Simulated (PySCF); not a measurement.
# BPH5Cl (SMILES [PH3+][BH2-]Cl): a chain of runs

Wanted: the energy along one coordinate (MP2/6-31+G*), then the energy along one coordinate (revTPSS-D3(op)/6-31G) of BPH5Cl. Input form: a Python script.

The results are computed with PySCF 2.14.0.

## 1. Starting point

BPH5Cl has 8 atoms, charge 0, and is taken as a singlet. As SMILES, `[PH3+][BH2-]Cl`. Geometry: relaxed at GFN2-xTB.

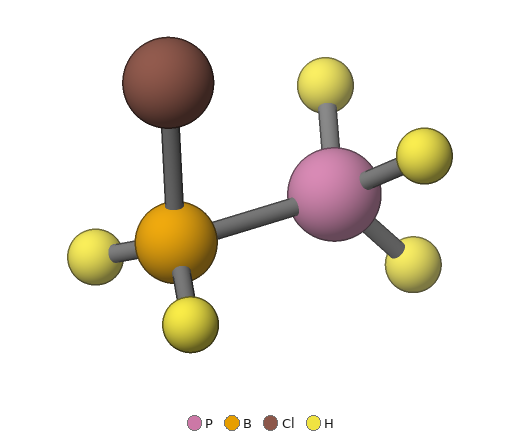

The structure, seen from a chosen angle (phosphorus pink, boron amber, chlorine brown, hydrogen yellow).

## 2. The energy along one coordinate at MP2/6-31+G(d) (spherical functions, max memory mb 1860) (run 1)

Contents of calc.py:

```python
import numpy
from pyscf import gto, mp
from scipy.spatial.transform import Rotation

mol = gto.M(
    atom=[
    ('P', (-0.565410, 0.538010, -0.299670)),
    ('B', (0.597240, -0.932890, 0.124140)),
    ('Cl', (1.369870, 0.104360, 1.468720)),
    ('H', (-1.560340, 0.625870, -1.279480)),
    ('H', (0.113310, 1.697040, -0.593150)),
    ('H', (-1.300440, 0.973170, 0.777450)),
    ('H', (-0.006130, -1.850370, 0.558760)),
    ('H', (1.351900, -1.155190, -0.756770)),
],
    basis='6-31+g*',
    verbose=3,
    max_memory=1860,
    spin=0,
)

x0 = mol.atom_coords(unit='angstrom')
axis = x0[0] - x0[1]
r0 = -179.98  # dihedral 3-2-1-4 of the start, degrees
axis /= numpy.linalg.norm(axis)
dm = None
scan, good = [], []
for r in [0, 30, 60, 90, 120, 150, 180]:
    xyz = x0.copy()
    xyz[[0, 3, 4, 5]] = Rotation.from_rotvec(axis * numpy.radians(r - r0)).apply(x0[[0, 3, 4, 5]] - x0[0]) + x0[0]
    mol.set_geom_(xyz, unit='angstrom')
    mf = mol.RHF()
    mf.kernel(dm0=dm)
    dm = mf.make_rdm1()
    pt = mp.MP2(mf, frozen=11).run()
    e_final = pt.e_tot
    scan.append((r, e_final))
    good.append(mf.converged)
    print('dihedral = %.1f deg   E = %.8f Eh   converged: %s' % (r, e_final, good[-1]))

e0 = min(e for r, e in scan)
print('angle   E - Emin (kcal/mol)')
for r, e in scan:
    print('%6.3f %10.3f' % (r, (e - e0) * 627.5095))
```

The run is started by

```sh
$ OMP_NUM_THREADS=1 python calc.py
```

The log of the run:

```text
converged SCF energy = -827.77646708975
E(RMP2) = -828.103550896137  E_corr = -0.327083806387061
E(SCS-RMP2) = -828.10454625508  E_corr = -0.328079165330066
dihedral = 0.0 deg   E = -828.10355090 Eh   converged: True
converged SCF energy = -827.781384223625
E(RMP2) = -828.108481449695  E_corr = -0.327097226070047
E(SCS-RMP2) = -828.109436949442  E_corr = -0.328052725817591
dihedral = 30.0 deg   E = -828.10848145 Eh   converged: True
converged SCF energy = -827.786350176501
E(RMP2) = -828.11343310462  E_corr = -0.327082928118712
E(SCS-RMP2) = -828.114338136224  E_corr = -0.32798795972302
dihedral = 60.0 deg   E = -828.11343310 Eh   converged: True
converged SCF energy = -827.781563090436
E(RMP2) = -828.108867973741  E_corr = -0.327304883305026
E(SCS-RMP2) = -828.109758012086  E_corr = -0.328194921649624
dihedral = 90.0 deg   E = -828.10886797 Eh   converged: True
converged SCF energy = -827.777166538907
E(RMP2) = -828.104661249608  E_corr = -0.327494710701085
E(SCS-RMP2) = -828.105544531002  E_corr = -0.328377992095095
dihedral = 120.0 deg   E = -828.10466125 Eh   converged: True
converged SCF energy = -827.785300273431
E(RMP2) = -828.112755254904  E_corr = -0.327454981473464
E(SCS-RMP2) = -828.113599114532  E_corr = -0.32829884110147
dihedral = 150.0 deg   E = -828.11275525 Eh   converged: True
converged SCF energy = -827.792202939182
E(RMP2) = -828.119393671769  E_corr = -0.327190732586612
E(SCS-RMP2) = -828.120231186907  E_corr = -0.328028247724871
dihedral = 180.0 deg   E = -828.11939367 Eh   converged: True
angle   E - Emin (kcal/mol)
 0.000      9.941
30.000      6.848
60.000      3.740
90.000      6.605
120.000      9.245
150.000      4.166
180.000      0.000
```

It took 16 s on 1 thread of Intel Xeon at 2.50GHz (Skylake/Cascade Lake), shared host; peak memory 0.18 GiB.

The scan, from its lowest point:

```
Cl3–B2–P1–H4 (°)  energy (kJ/mol)
           0.000             41.6
          30.000             28.7
          60.000             15.6
          90.000             27.6
         120.000             38.7
         150.000             17.4
         180.000              0.0
```

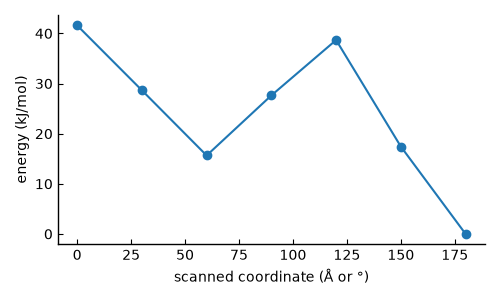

Energy along the scan.

## 3. An energy scan at revTPSS-D3(op)/6-31G (density fitting with def2-universal-jkfit, max memory mb 1860) (run 2)

Contents of run.py:

```python
# [PH3+][BH2-]Cl
import numpy
from pyscf import gto, dft
from scipy.spatial.transform import Rotation

mol = gto.Mole()
mol.atom = [
    ('P', (-0.565410, 0.538010, -0.299670)),
    ('B', (0.597240, -0.932890, 0.124140)),
    ('Cl', (1.369870, 0.104360, 1.468720)),
    ('H', (-1.560340, 0.625870, -1.279480)),
    ('H', (0.113310, 1.697040, -0.593150)),
    ('H', (-1.300440, 0.973170, 0.777450)),
    ('H', (-0.006130, -1.850370, 0.558760)),
    ('H', (1.351900, -1.155190, -0.756770)),
]
mol.basis = '6-31g'
mol.max_memory = 1860
mol.verbose = 3
mol.spin = 0
mol.build()

x0 = mol.atom_coords(unit='angstrom')
axis = x0[0] - x0[1]
r0 = -179.98  # dihedral 3-2-1-4 of the start, degrees
axis /= numpy.linalg.norm(axis)

scan, good = [], []
for r in [0, 30, 60, 90, 120, 150, 180]:
    xyz = x0.copy()
    xyz[[0, 3, 4, 5]] = Rotation.from_rotvec(axis * numpy.radians(r - r0)).apply(x0[[0, 3, 4, 5]] - x0[0]) + x0[0]
    mol.set_geom_(xyz, unit='angstrom')
    myscf = dft.RKS(mol)
    myscf.xc = 'revtpss'
    myscf = myscf.density_fit(auxbasis='def2-universal-jkfit')
    myscf.disp = 'd3op'
    myscf.kernel()
    e_tot = myscf.e_tot
    scan.append((r, e_tot))
    good.append(myscf.converged)
    print('dihedral = %.1f deg   E = %.8f Eh   converged: %s' % (r, e_tot, good[-1]))

e0 = min(e for r, e in scan)
print('angle   E - Emin (kcal/mol)')
for r, e in scan:
    print('%6.3f %10.3f' % (r, (e - e0) * 627.5095))
```

The run is started by

```sh
$ OMP_NUM_THREADS=1 python run.py
```

The log of the run:

```text
converged SCF energy = -829.05277974971
dihedral = 0.0 deg   E = -829.05277975 Eh   converged: True
converged SCF energy = -829.057544039853
dihedral = 30.0 deg   E = -829.05754404 Eh   converged: True
converged SCF energy = -829.062512813193
dihedral = 60.0 deg   E = -829.06251281 Eh   converged: True
converged SCF energy = -829.058183692911
dihedral = 90.0 deg   E = -829.05818369 Eh   converged: True
converged SCF energy = -829.05411916003
dihedral = 120.0 deg   E = -829.05411916 Eh   converged: True
converged SCF energy = -829.062097102174
dihedral = 150.0 deg   E = -829.06209710 Eh   converged: True
converged SCF energy = -829.068844232095
dihedral = 180.0 deg   E = -829.06884423 Eh   converged: True
angle   E - Emin (kcal/mol)
 0.000     10.081
30.000      7.091
60.000      3.973
90.000      6.690
120.000      9.240
150.000      4.234
180.000      0.000
```

Run time: 89 s. Hardware: 1 thread of Intel Xeon at 2.50GHz (Skylake/Cascade Lake), shared host; peak memory 0.27 GiB.

The scan, from its lowest point:

```csv
Cl3–B2–P1–H4 (°),energy (kJ/mol)
0.000,42.2
30.000,29.7
60.000,16.6
90.000,28.0
120.000,38.7
150.000,17.7
180.000,0.0
```

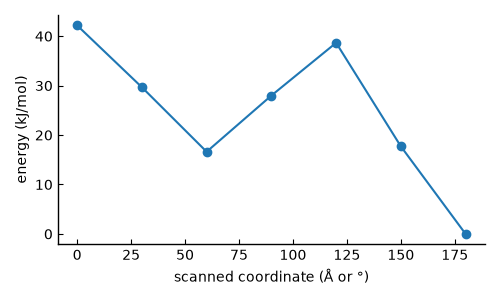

Energy along the scan.
